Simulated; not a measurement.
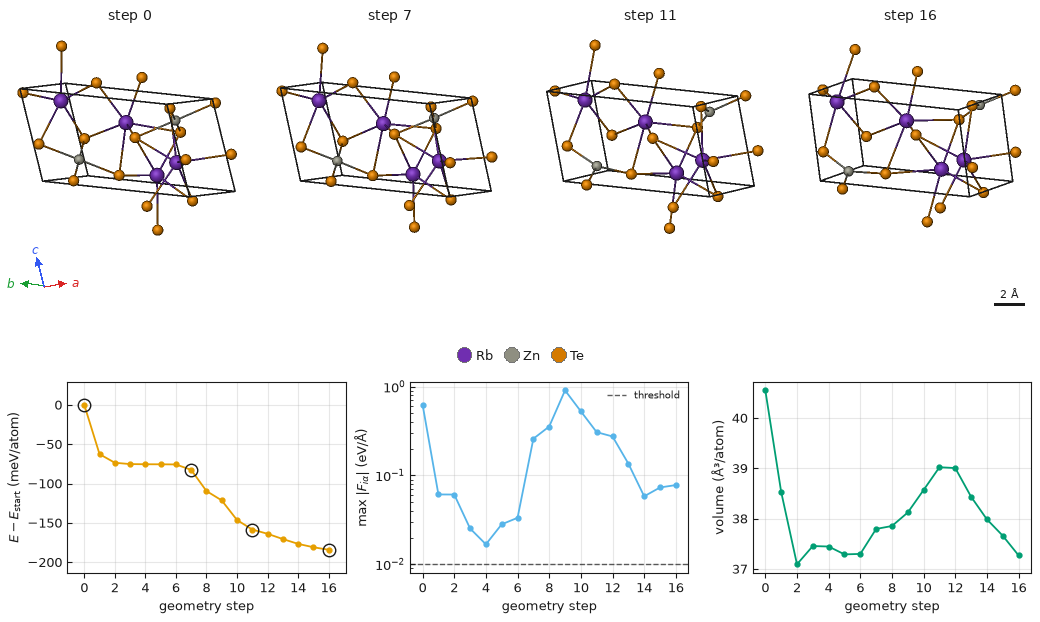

Frames of a relaxation of crystalline Rb2ZnTe2 (built on the Na2PdS2-36 type type), marked on the history of the run. Style: ball-and-stick. Shown: the cell of the calculation, from a free direction.

These are results of an electronic-structure code, DFT, PBEsol, plane waves, PAW, not measurements.

The input:
```yaml
crystal:
  lattice:
    - [4.51117872, 0.0, 0.0]
    - [0.0, 13.77492646, 0.0]
    - [-2.25391029, 0.0, 6.52535169]
  atoms:
    - { symbol: Rb, position: [0.43309511, 0.87584891, 0.86352412] }
    - { symbol: Rb, position: [0.56690489, 0.37584891, 0.13647588] }
    - { symbol: Rb, position: [0.82785382, 0.58751496, 0.65475763] }
    - { symbol: Rb, position: [0.17214617, 0.08751496, 0.34524237] }
    - { symbol: Zn, position: [0.13479492, 0.75159712, 0.26780248] }
    - { symbol: Zn, position: [0.86520508, 0.25159712, 0.73219752] }
    - { symbol: Te, position: [0.54722055, 0.63406671, 0.09317226] }
    - { symbol: Te, position: [0.45277945, 0.13406671, 0.90682774] }
    - { symbol: Te, position: [0.72019712, 0.8709733, 0.4392789] }
    - { symbol: Te, position: [0.27980289, 0.3709733, 0.5607211] }
kpoints:
  mp_grid: { grid: [6, 2, 4] }
hamiltonian:
  xc: pbesol
scf:
  occupations: { method: fermi_dirac, width: 0.03 }
relax:
  f_tol: 0.01
  cell: {}
  max_steps: 120
```

Launched with:
```bash
dft run input.yaml --threads 4 --pin off --max-ram 4608MiB --backend cpu --events-out ev --progress --plain --runs-dir out
```

Question: What happens along the run?

Answer: The run was cut off at its time limit before the relaxation converged, so the last structure is only a point on the way. The energy falls by 184 meV per atom in 16 geometry steps. The largest force component goes from 0.63 to 0.078 eV/Å. The pressure goes from −2.09 to 0.08 GPa. The largest moves relative to the cell, 1.67 Å, are those of Zn5 and Zn6. Zn6 goes roughly along [3 0 1]. Largest moves by element: Zn 1.67 Å, Te 1.26 Å, Rb 0.82 Å. The volume changes by −8.1 %, with a 4.511 → 4.336 Å (−3.9 %), b 13.775 → 13.988 Å (+1.5 %), c 6.904 → 6.146 Å (−11.0 %), β 109.1° → 91.2°. Near-neighbour distances that change, for instance: Rb1–Te9 5.873 → 3.856 Å, Zn5–Te9 3.006 → 4.961 Å, Rb1–Te8 5.759 → 3.975 Å, Rb3–Te7 5.847 → 4.072 Å. New bonds form, among them: Rb1–Te8 (5.76 → 3.97 Å), Rb1–Te9 (5.87 → 3.86 Å), Rb2–Te10 (5.87 → 3.86 Å), Rb2–Te7 (5.76 → 3.97 Å). Bonds break, among them: Zn5–Te9 (3.01 → 4.96 Å), Zn6–Te10 (3.01 → 4.96 Å). Among the angles between lasting bonds that change: Te8–Zn6–Te10 179.4° → 125.6°, Te8–Zn6–Te10 82.6° → 123.5°, Te10–Rb2–Te10 140.7° → 174.4°. The space group stays P2_1 (No. 4). From step 0 to 7: Te atoms move most (0.25 Å), volume −6.8 %, energy −82.6 meV per atom. From step 7 to 11: Zn atoms move most (0.76 Å), volume +3.2 %, energy −75.8 meV per atom. From step 11 to 16: Zn atoms move most (0.80 Å), volume −4.5 %, energy −25.7 meV per atom.

Run time: the PBEsol relaxation behind this (10 atoms in its input) was stopped at its time limit after 5.8 min of wall time on 4 threads of Arm Neoverse V2, with a peak memory of 1.2 GiB. The host was shared, so the time is rough. The program was a development build.
